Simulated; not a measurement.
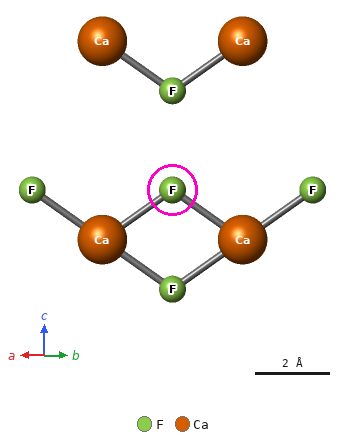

Perfect CaF₂. Style: ball-and-stick. Shown: the atoms within 4.6 Å of one point, in a slice 3.4 Å thick across the line of sight, along [110].

Method: DFT, HSE06, PAW, plane waves. Settings: plane-wave cutoff 420 eV; k-point mesh 1 × 1 × 1; mesh shifted by (0.25, 0.25, 0.25); collinear spin. Fermi-Dirac smearing of 0.01 eV. The axes drawn are those of the host's conventional cell.

A fluorine atom is replaced by nitrogen at the ringed place, in charge state 0. The supercell has 96 sites, and the atoms are relaxed at the host's cell.

How do the neighbours respond?

In the host the F atom has 4 Ca at 2.35 Å, 6 F at 2.71 Å; the N atom ends with 4 Ca at 2.41 to 2.42 Å, 6 F at 2.68 to 2.81 Å. Of the host's atoms, a fluorine atom moves furthest from its site, by 0.10 Å. The cell's net moment is 2.00 μB.

The relaxed defect, seen from the same direction:

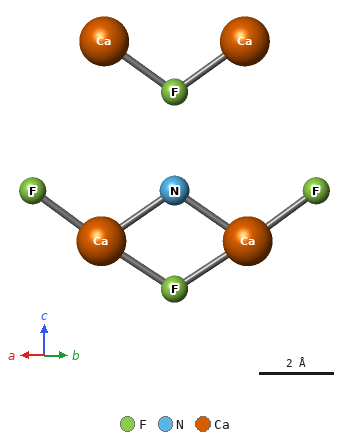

The HSE06 relaxation behind this (96 atoms in its input) needed 2.6 min of wall time on one NVIDIA GB300 GPU, with 8 threads of Arm Neoverse V2. The machine was shared, and the program was a development build.
